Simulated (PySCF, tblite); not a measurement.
# C₂H₅FO: metal-cation adducts

What do calculations give for the metal-cation adducts of C₂H₅FO (`COCF`)?

Programs: tblite 0.8.0 and PySCF 2.14.0, with routines of our own; each step states its level. All values are computed. Atoms count from 0.

## Step 1: The starting structure

9 atoms, charge 0, multiplicity 1; geometry from: start built from the parent or by distance geometry.

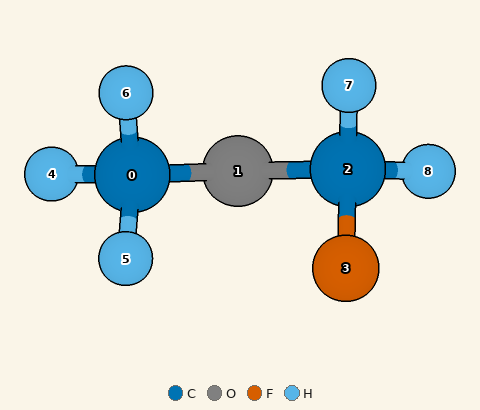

The starting geometry (carbon blue, oxygen grey, fluorine orange, hydrogen blue).

## Step 2: Geometry optimisation with GFN2-xTB

What the job is given:

```
{"job": {"kind": "relax", "xc": "GFN2-xTB", "basis": "xTB"}, "charge": 0, "multiplicity": 1}
C     -1.111800     0.099700    -0.295800
O      0.135900    -0.223900    -0.839800
C      1.182200    -0.096300     0.164100
F      0.868700    -0.891900     1.181900
H     -1.868400     0.013600    -1.081900
H     -1.421100    -0.582000     0.505100
H     -1.133100     1.143600     0.063100
H      1.244100     0.953300     0.520900
H      2.130700    -0.404200    -0.268000
```

Started as:

```console
> OMP_NUM_THREADS=1 python redox_run.py task.json out
```

The driver reads the jobs from task.json and runs them one after another.

The log of the run:

```text
step      E/eV     max force
  0    -424.87808    2.445
  1    -424.99394    0.784
  2    -425.01219    0.350
  3    -425.01886    0.293
  4    -425.03764    0.263
  5    -425.04007    0.154
  6    -425.04189    0.114
  7    -425.04302    0.124
  8    -425.04451    0.105
  9    -425.04549    0.099
 10    -425.04662    0.117
 11    -425.04803    0.145
 12    -425.04982    0.163
 13    -425.05131    0.102
 14    -425.05209    0.072
 15    -425.05247    0.050
 16    -425.05273    0.047
 17    -425.05292    0.045
 18    -425.05305    0.037
 19    -425.05320    0.039
 20    -425.05342    0.060
 21    -425.05374    0.063
 22    -425.05408    0.059
 23    -425.05434    0.044
 24    -425.05449    0.029
 25    -425.05457    0.026
 26    -425.05461    0.017
 27    -425.05464    0.015
 28    -425.05466    0.013
 29    -425.05468    0.019
 30    -425.05471    0.020
 31    -425.05474    0.015
 32    -425.05477    0.016
 33    -425.05481    0.020
 34    -425.05487    0.034
 35    -425.05498    0.046
 36    -425.05514    0.048
 37    -425.05529    0.034
 38    -425.05540    0.022
 39    -425.05546    0.019
 40    -425.05550    0.016
 41    -425.05553    0.013
 42    -425.05554    0.008
```

Relaxation path: (not every step is listed)

```
step  energy from step 0 (eV)  largest force (eV/Å)
   0                   0.0000                2.4454
   1                  -0.1159                0.7837
   2                  -0.1341                0.3503
   3                  -0.1408                0.2928
   4                  -0.1596                0.2629
   5                  -0.1620                0.1536
   6                  -0.1638                0.1140
   7                  -0.1649                0.1243
   8                  -0.1664                0.1046
  10                  -0.1685                0.1167
  12                  -0.1717                0.1632
  14                  -0.1740                0.0718
  16                  -0.1746                0.0471
  18                  -0.1750                0.0372
  20                  -0.1753                0.0600
  22                  -0.1760                0.0589
  24                  -0.1764                0.0291
  26                  -0.1765                0.0168
  28                  -0.1766                0.0126
  30                  -0.1766                0.0199
  32                  -0.1767                0.0164
  34                  -0.1768                0.0340
  36                  -0.1771                0.0479
  37                  -0.1772                0.0343
  38                  -0.1773                0.0224
  39                  -0.1774                0.0193
  40                  -0.1774                0.0164
  41                  -0.1774                0.0132
  42                  -0.1775                0.0079
```

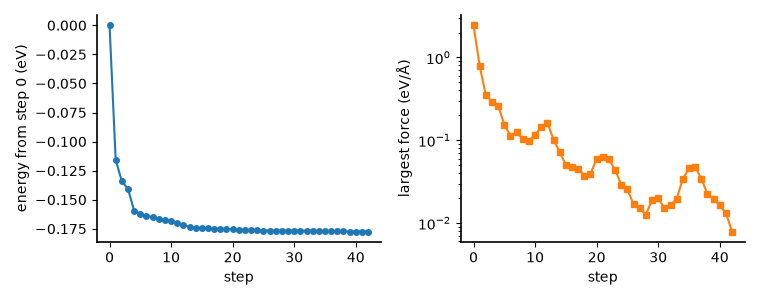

Energy and force, step by step.

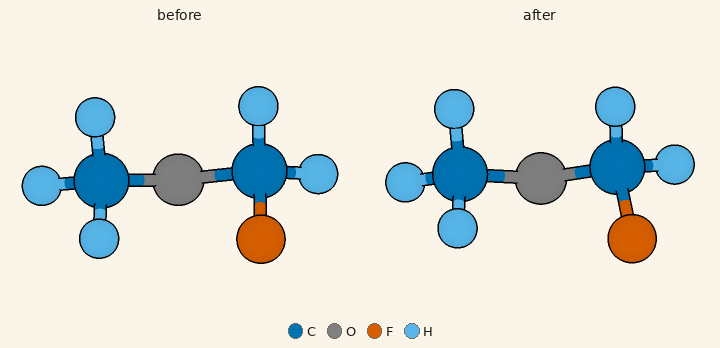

Before and after, at one scale.

Distances of close pairs at the start and the end, largest changes first:

```
 bond  before (Å)  after (Å)  change (Å)
O1–C2       1.456      1.362      -0.094
C2–F3       1.329      1.380      +0.051
C0–O1       1.399      1.418      +0.019
C0–H6       1.104      1.096      -0.009
C2–H8       1.087      1.095      +0.008
C0–H4       1.094      1.087      -0.008
C2–H7       1.110      1.104      -0.006
C0–H5       1.096      1.093      -0.003
```

The final coordinates are the input of the step that follows.

## Step 3: Harmonic vibrations with GFN2-xTB

What the job is given:

```
{"job": {"kind": "ir", "xc": "GFN2-xTB", "basis": "xTB"}, "charge": 0, "multiplicity": 1}
C     -1.135387     0.127303    -0.301603
O      0.146342    -0.266220    -0.764624
C      1.145022    -0.104162     0.147177
F      1.013709    -0.981202     1.204633
H     -1.817600    -0.026342    -1.133543
H     -1.448331    -0.482807     0.549756
H     -1.133376     1.183413    -0.010406
H      1.162015     0.901986     0.602246
H      2.094729    -0.339981    -0.343996
```

The log of the run:

```text
mode    cm-1     km/mol
  1     145.0      9.28
  2     183.9      5.83
  3     375.3     12.48
  4     543.0     12.19
  5     945.2    125.71
  6     960.3     86.13
  7    1048.7     21.79
  8    1126.4     38.89
  9    1141.4    100.15
 10    1171.0     24.22
 11    1259.5      6.06
 12    1329.2     17.66
 13    1399.4      0.68
 14    1423.5      0.74
 15    1461.5      6.74
 16    1476.6      7.01
 17    2841.0     63.37
 18    2930.1     42.34
 19    2960.8      2.88
 20    2965.9     42.09
 21    3045.5     10.70
ZPE 183.826  H(298)-E 198.984  G(298)-E 112.171 kJ/mol  S 291.17 J/(mol K)
```

Which atoms move in the most intense modes:

```
cm⁻¹  km/mol                               atoms
 945   125.7                    C2 51 %, F3 32 %
 960    86.1  C2 31 %, C0 28 %, O1 14 %, H8 11 %
1126    38.9  H6 27 %, H5 21 %, O1 17 %, C0 17 %
1141   100.2  O1 36 %, C2 19 %, C0 16 %, H5 14 %
1171    24.2  H4 20 %, H8 17 %, O1 16 %, H7 12 %
2841    63.4                             H7 94 %
2930    42.3                             H6 90 %
2966    42.1                    H5 59 %, H8 32 %
```

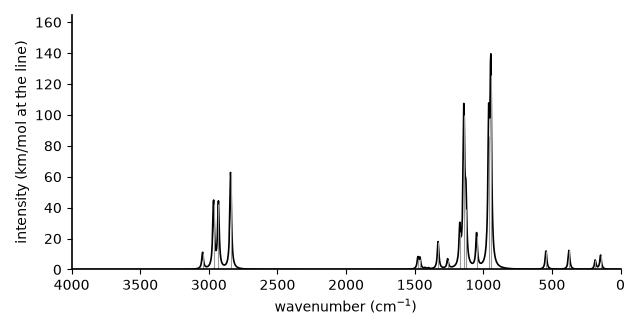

The infrared spectrum from these modes, unscaled. Lines are broadened to a width of 14 cm⁻¹ (Lorentzian).

## Step 4: Relaxing the molecule at PBE0-D3(BJ)/def2-SVP

Settings changed since step 3:

```diff
@@ -1,2 +1,2 @@
-{"job": {"kind": "ir", "xc": "GFN2-xTB", "basis": "xTB"}, "charge": 0, "multiplicity": 1}
+{"job": {"xc": "PBE0", "basis": "def2-SVP", "d3": "d3bj", "grid": 1, "kind": "geom"}, "charge": 0, "multiplicity": 1}
 C     -1.135387     0.127303    -0.301603
```

The log of the run:

```text
step   0  E = -253.80748638  max force = 0.014195
step   1  E = -253.80806891  max force = 0.002598
step   2  E = -253.80810045  max force = 0.000840
step   3  E = -253.80811150  max force = 0.001345
step   4  E = -253.80811283  max force = 0.001054
step   5  E = -253.80811721  max force = 0.000361
optimisation converged
```

It took 9 s on 1 thread of AMD EPYC 7B13, shared host.

Along the way:

```
step  energy from step 0 (eV)  largest force component (eV/Å)
   0                   0.0000                          0.7299
   1                  -0.0159                          0.1336
   2                  -0.0167                          0.0432
   3                  -0.0170                          0.0692
   4                  -0.0170                          0.0542
   5                  -0.0172                          0.0186
```

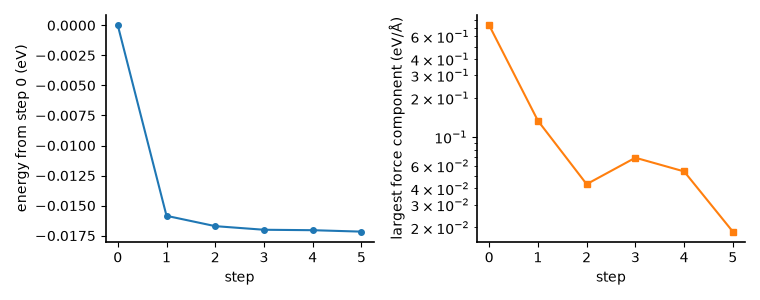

Energy and largest force along the relaxation.

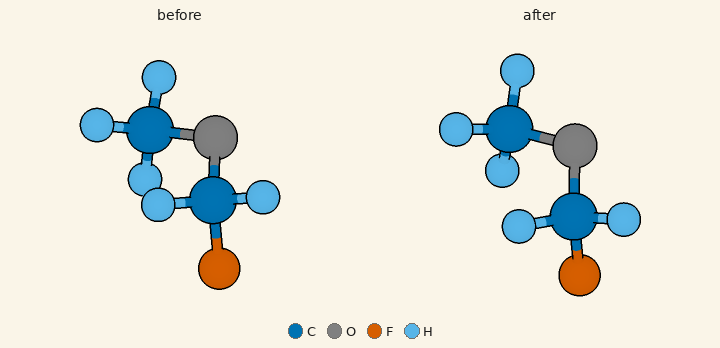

Before and after, at one scale.

Close pairs (by a distance rule), those that changed most:

```
 bond  before (Å)  after (Å)  change (Å)
C0–O1       1.418      1.405      -0.013
C0–H6       1.096      1.107      +0.011
C0–H4       1.087      1.097      +0.011
C0–H5       1.093      1.102      +0.009
C2–F3       1.380      1.371      -0.009
C2–H8       1.095      1.101      +0.006
C2–H7       1.104      1.110      +0.005
O1–C2       1.362      1.361      -0.001
```

The next job starts from the end point, and lists it.

```
                         at the end point                 value
  point group (found at 0.08 Å tolerance)                    C1
rotational constants (GHz, main isotopes)  18.120, 5.644, 4.839
                        dipole moment (D)                  1.60
```

## Step 5: Harmonic vibrations (C₂H₅FO): PBE0-D3(BJ)/def2-SVP

What the job is given:

```
{"job": {"xc": "PBE0", "basis": "def2-SVP", "d3": "d3bj", "grid": 2, "kind": "hessian"}, "charge": 0, "multiplicity": 1}
C     -1.052214     0.269458    -0.436659
O      0.227127    -0.217531    -0.754635
C      1.095147    -0.250735     0.293436
F      0.733149    -1.194934     1.219930
H     -1.648519     0.251638    -1.357636
H     -1.546821    -0.356447     0.323821
H     -1.003411     1.309821    -0.063021
H      1.137446     0.720697     0.828366
H      2.084934    -0.518851    -0.107724
```

The log of the run:

```text
coarse grid: 7448 points
cycle   1  E = -253.6943562978  dE =  3.777e-01  |g| = 6.483e-01  |ddm| = 2.791e+00
cycle   2  E = -253.6355046979  dE =  5.885e-02  |g| = 8.775e-01  |ddm| = 1.070e+00
cycle   3  E = -253.7675633665  dE = -1.321e-01  |g| = 4.090e-02  |ddm| = 6.297e-01
cycle   4  E = -253.7678056076  dE = -2.422e-04  |g| = 1.989e-02  |ddm| = 3.480e-02
cycle   5  E = -253.7678670081  dE = -6.140e-05  |g| = 6.890e-03  |ddm| = 1.676e-02
cycle   6  E = -253.7678749357  dE = -7.928e-06  |g| = 1.021e-03  |ddm| = 5.246e-03
final grid: 72088 points
cycle   7  E = -253.8080763265  dE = -1.512e-05  |g| = 8.715e-03  |ddm| = 1.691e-02
cycle   8  E = -253.8080644255  dE =  1.190e-05  |g| = 1.200e-02  |ddm| = 1.310e-02
cycle   9  E = -253.8080908015  dE = -2.638e-05  |g| = 7.417e-04  |ddm| = 7.740e-03
cycle  10  E = -253.8080909255  dE = -1.240e-07  |g| = 1.531e-04  |ddm| = 7.601e-04
cycle  11  E = -253.8080909289  dE = -3.359e-09  |g| = 6.811e-05  |ddm| = 1.429e-04
cycle  12  E = -253.8080909296  dE = -7.351e-10  |g| = 1.115e-05  |ddm| = 4.935e-05
cycle  13  E = -253.8080909296  dE = -2.245e-11  |g| = 2.501e-06  |ddm| = 9.885e-06
converged SCF energy = -253.8080909296

mode    cm-1
  1     133.6
  2     179.3
  3     385.1
  4     586.7
  5    1011.4
  6    1083.4
  7    1137.0
  8    1173.9
  9    1229.6
 10    1275.4
 11    1313.5
 12    1440.2
 13    1458.4
 14    1475.2
 15    1484.7
 16    1507.1
 17    3005.1
 18    3021.0
 19    3115.0
 20    3135.3
 21    3183.4
ZPE 193.402  H(298)-E 208.373  G(298)-E 121.725 kJ/mol  S 290.62 J/(mol K)
```

It took 51 s on 1 thread of AMD EPYC 7B13, shared host; peak memory 1.2 GiB.

Zero-point energy 193.40 kJ/mol (xTB gave 183.83).

## Step 6: Single point (C₂H₅FO): wB97X-D3(BJ)/def2-TZVP

Geometry: PBE0-D3(BJ)/def2-SVP.

Settings changed since step 5:

```diff
@@ -1,2 +1,2 @@
-{"job": {"xc": "PBE0", "basis": "def2-SVP", "d3": "d3bj", "grid": 2, "kind": "hessian"}, "charge": 0, "multiplicity": 1}
+{"job": {"kind": "sp", "xc": "wB97X", "basis": "def2-TZVP", "d3": "d3bj", "grid": 2}, "charge": 0, "multiplicity": 1}
 C     -1.052214     0.269458    -0.436659
```

The log of the run:

```text
coarse grid: 7448 points
cycle   1  E = -254.3458039332  dE =  4.877e-01  |g| = 7.328e-01  |ddm| = 1.967e+00
cycle   2  E = -254.3499601720  dE = -4.156e-03  |g| = 7.811e-01  |ddm| = 6.784e-01
cycle   3  E = -254.4395615971  dE = -8.960e-02  |g| = 3.782e-02  |ddm| = 3.178e-01
cycle   4  E = -254.4398288877  dE = -2.673e-04  |g| = 1.426e-02  |ddm| = 3.360e-02
cycle   5  E = -254.4398732712  dE = -4.438e-05  |g| = 3.641e-03  |ddm| = 1.420e-02
cycle   6  E = -254.4398762745  dE = -3.003e-06  |g| = 1.042e-03  |ddm| = 3.403e-03
final grid: 72088 points
cycle   7  E = -254.4396435076  dE = -4.612e-05  |g| = 5.589e-03  |ddm| = 2.233e-02
cycle   8  E = -254.4396432545  dE =  2.531e-07  |g| = 5.728e-03  |ddm| = 4.755e-03
cycle   9  E = -254.4396479658  dE = -4.711e-06  |g| = 4.743e-04  |ddm| = 2.463e-03
cycle  10  E = -254.4396480036  dE = -3.783e-08  |g| = 1.585e-04  |ddm| = 3.519e-04
cycle  11  E = -254.4396480095  dE = -5.856e-09  |g| = 2.595e-05  |ddm| = 1.148e-04
converged SCF energy = -254.4396480095
```

Wall time 5.5 s (1 thread of AMD EPYC 7B13, shared host); peak memory 0.64 GiB.

## Step 7: Geometry optimisation with GFN2-xTB

This step treats C2H5AuFO+, `COCF.[Au+]`.

What the job is given:

```
{"job": {"kind": "relax", "xc": "GFN2-xTB", "basis": "xTB"}, "charge": 1, "multiplicity": 1}
C     -1.036000     0.263300    -0.441900
O      0.216400    -0.208900    -0.777700
C      1.112600    -0.258300     0.296600
F      0.730700    -1.180300     1.199300
H     -1.651700     0.247800    -1.346300
H     -1.557800    -0.358200     0.315000
H     -1.003000     1.315600    -0.074000
H      1.148900     0.729700     0.833400
H      2.093900    -0.525700    -0.109000
Au     0.649500    -1.398300    -2.459400
```

The log of the run:

```text
step      E/eV     max force
  0    -517.06242    2.614
  1    -517.15363    0.402
  2    -517.16490    0.368
  3    -517.17946    0.293
  4    -517.18651    0.290
  5    -517.19420    0.201
  6    -517.20182    0.267
  7    -517.21199    0.301
  8    -517.22276    0.314
  9    -517.23337    0.278
 10    -517.24239    0.279
 11    -517.25174    0.290
 12    -517.26091    0.232
 13    -517.26742    0.213
 14    -517.27172    0.196
 15    -517.27493    0.192
 16    -517.27806    0.190
 17    -517.28105    0.164
 18    -517.28377    0.172
 19    -517.28685    0.216
 20    -517.29170    0.283
 21    -517.30047    0.291
 22    -517.31300    0.302
 23    -517.32432    0.374
 24    -517.33898    0.392
 25    -517.35116    0.381
 26    -517.35627    0.201
 27    -517.35811    0.470
 28    -517.36303    0.220
 29    -517.36609    0.108
 30    -517.37020    0.110
 31    -517.37153    0.083
 32    -517.37203    0.055
 33    -517.37248    0.050
 34    -517.37293    0.054
 35    -517.37329    0.057
 36    -517.37362    0.051
 37    -517.37399    0.058
 38    -517.37448    0.060
 39    -517.37500    0.065
 40    -517.37547    0.060
 41    -517.37588    0.047
 42    -517.37632    0.057
 43    -517.37676    0.060
 44    -517.37709    0.051
 45    -517.37730    0.040
 46    -517.37754    0.047
 47    -517.37791    0.058
 48    -517.37845    0.065
 49    -517.37904    0.075
 50    -517.37954    0.071
 51    -517.37995    0.054
 52    -517.38038    0.056
 53    -517.38080    0.051
 54    -517.38103    0.032
 55    -517.38111    0.020
 56    -517.38115    0.012
 57    -517.38117    0.008
```

The steps of the relaxation: (not every step is listed)

```
step  energy from step 0 (eV)  largest force (eV/Å)
   0                   0.0000                2.6139
   1                  -0.0912                0.4016
   2                  -0.1025                0.3682
   3                  -0.1170                0.2930
   4                  -0.1241                0.2898
   5                  -0.1318                0.2008
   6                  -0.1394                0.2668
   7                  -0.1496                0.3013
   8                  -0.1603                0.3142
  12                  -0.1985                0.2317
  16                  -0.2156                0.1900
  20                  -0.2293                0.2830
  24                  -0.2766                0.3922
  28                  -0.3006                0.2198
  32                  -0.3096                0.0549
  36                  -0.3112                0.0511
  40                  -0.3130                0.0602
  44                  -0.3147                0.0514
  48                  -0.3160                0.0648
  52                  -0.3180                0.0563
  53                  -0.3184                0.0509
  54                  -0.3186                0.0320
  55                  -0.3187                0.0197
  56                  -0.3187                0.0116
  57                  -0.3188                0.0081
```

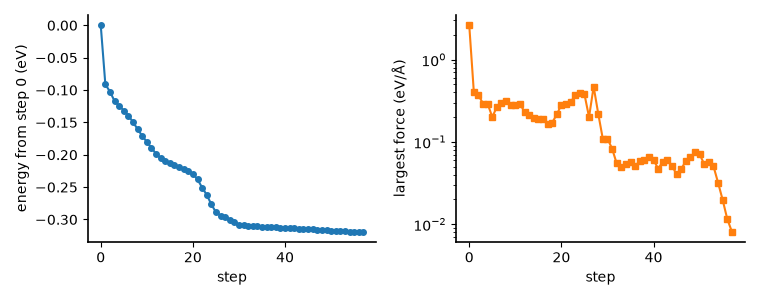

Energy and force, step by step.

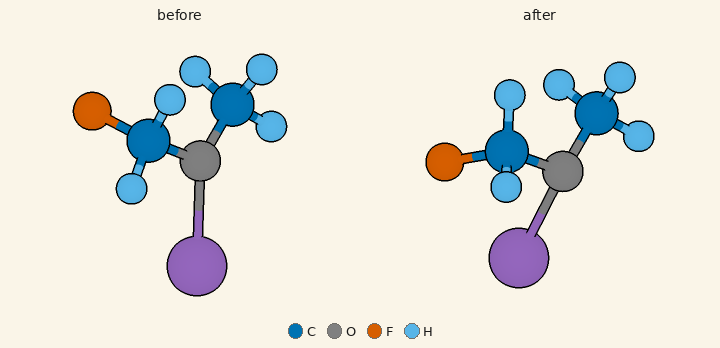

The geometry before (left) and after (right).

Close pairs (by a distance rule), those that changed most:

```
  bond  before (Å)  after (Å)  change (Å)
O1–Au9       2.105      2.201      +0.096
 C0–O1       1.380      1.449      +0.069
 C2–H7       1.125      1.096      -0.029
 C0–H6       1.115      1.092      -0.024
 C2–F3       1.346      1.366      +0.020
 C0–H5       1.110      1.090      -0.020
 C0–H4       1.094      1.087      -0.007
 O1–C2       1.400      1.404      +0.004
```

The next job starts from the end point, and lists it.

## Step 8: Harmonic vibrations with GFN2-xTB

What the job is given:

```
{"job": {"kind": "ir", "xc": "GFN2-xTB", "basis": "xTB"}, "charge": 1, "multiplicity": 1}
C     -1.057051     0.407036    -0.497010
O      0.272728    -0.062182    -0.829123
C      1.134167    -0.217176     0.268763
F      1.116608    -1.536005     0.623710
H     -1.607257     0.486724    -1.431018
H     -1.567994    -0.272884     0.184500
H     -0.965875     1.398489    -0.049193
H      0.812165     0.375852     1.132717
H      2.156994     0.018989    -0.052020
Au     0.409025    -1.972049    -1.915194
```

The log of the run:

```text
mode    cm-1     km/mol
  1      84.8      8.42
  2     137.7      7.12
  3     170.2      4.88
  4     220.6      0.10
  5     244.4      9.51
  6     440.1      2.64
  7     546.6     15.95
  8     887.3     28.84
  9     975.0    102.78
 10    1017.2     52.64
 11    1055.8     38.76
 12    1102.4     10.00
 13    1132.4      6.73
 14    1191.2      0.88
 15    1276.8      0.25
 16    1382.8     15.12
 17    1393.3      6.41
 18    1428.9     23.50
 19    1434.6     20.62
 20    2929.7      1.47
 21    2948.0      2.63
 22    2996.4      1.41
 23    3010.3      0.85
 24    3054.2      1.52
ZPE 185.786  H(298)-E 205.658  G(298)-E 99.936 kJ/mol  S 354.59 J/(mol K)
```

The strongest bands and the atoms that carry them (share of the mass-weighted mode):

```
cm⁻¹  km/mol                               atoms
 547    15.9           O1 45 %, F3 35 %, C2 12 %
 887    28.8           C0 32 %, C2 29 %, O1 20 %
 975   102.8           C2 40 %, O1 18 %, F3 13 %
1017    52.6           C2 42 %, F3 23 %, H7 11 %
1056    38.8  O1 29 %, C2 20 %, H8 17 %, H7 10 %
1383    15.1           H4 27 %, H5 26 %, H6 24 %
1429    23.5           H6 48 %, H5 31 %, H4 11 %
1435    20.6           H4 48 %, H5 31 %, H6 16 %
```

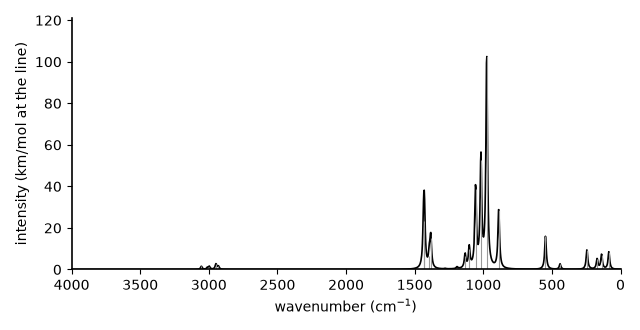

The infrared spectrum from these modes, unscaled. Lines are broadened to a width of 14 cm⁻¹ (Lorentzian).

## Step 9: Relaxing the molecule at PBE0-D3(BJ)/def2-SVP

This step treats C₂H₅AuFO+, `COCF.[Au+]`.

Settings changed since step 8:

```diff
@@ -1,2 +1,2 @@
-{"job": {"kind": "ir", "xc": "GFN2-xTB", "basis": "xTB"}, "charge": 1, "multiplicity": 1}
+{"job": {"xc": "PBE0", "basis": "def2-SVP", "d3": "d3bj", "grid": 1, "kind": "geom"}, "charge": 1, "multiplicity": 1}
 C     -1.057051     0.407036    -0.497010
```

The log of the run:

```text
step   0  E = -389.23778434  max force = 0.009463
step   1  E = -389.23921972  max force = 0.002801
step   2  E = -389.23944408  max force = 0.001291
step   3  E = -389.23954762  max force = 0.000899
step   4  E = -389.23958738  max force = 0.000465
step   5  E = -389.23955883  max force = 0.000664
step   6  E = -389.23956822  max force = 0.000317
step   7  E = -389.23956967  max force = 0.000174
step   8  E = -389.23957090  max force = 0.000059
optimisation converged
```

Run time: 48 s. Hardware: 1 thread of AMD EPYC 7B13, shared host; peak memory 0.49 GiB.

The steps of the relaxation:

```
step  energy from step 0 (eV)  largest force component (eV/Å)
   0                   0.0000                          0.4866
   1                  -0.0391                          0.1440
   2                  -0.0452                          0.0664
   3                  -0.0480                          0.0462
   4                  -0.0491                          0.0239
   5                  -0.0483                          0.0341
   6                  -0.0485                          0.0163
   7                  -0.0486                          0.0089
   8                  -0.0486                          0.0030
```

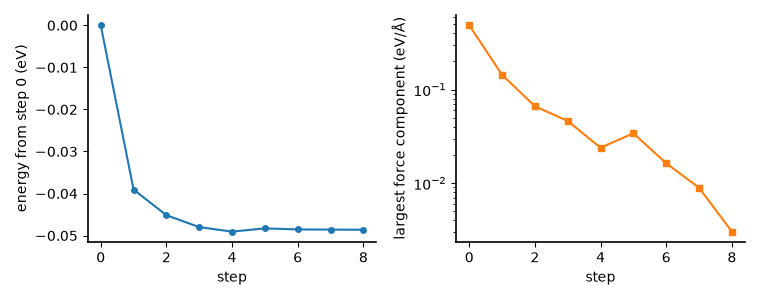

Energy and largest force along the relaxation.

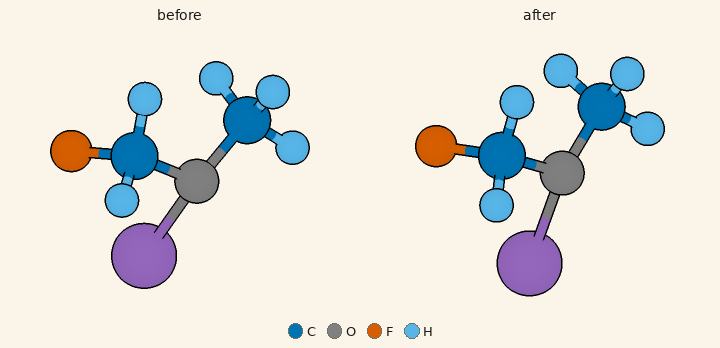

The geometry before (left) and after (right).

Distances of close pairs at the start and the end, largest changes first:

```
  bond  before (Å)  after (Å)  change (Å)
O1–Au9       2.201      2.146      -0.055
 C2–F3       1.366      1.345      -0.021
 O1–C2       1.404      1.418      +0.014
 C0–H5       1.090      1.099      +0.009
 C0–H4       1.087      1.095      +0.008
 C0–H6       1.092      1.099      +0.007
 C2–H7       1.096      1.101      +0.005
 C0–O1       1.449      1.451      +0.003
```

The final coordinates are the input of the step that follows.

```
                         at the end point                value
  point group (found at 0.08 Å tolerance)                   C1
rotational constants (GHz, main isotopes)  4.656, 1.487, 1.221
```

(Part 1 of 4 ends here.)
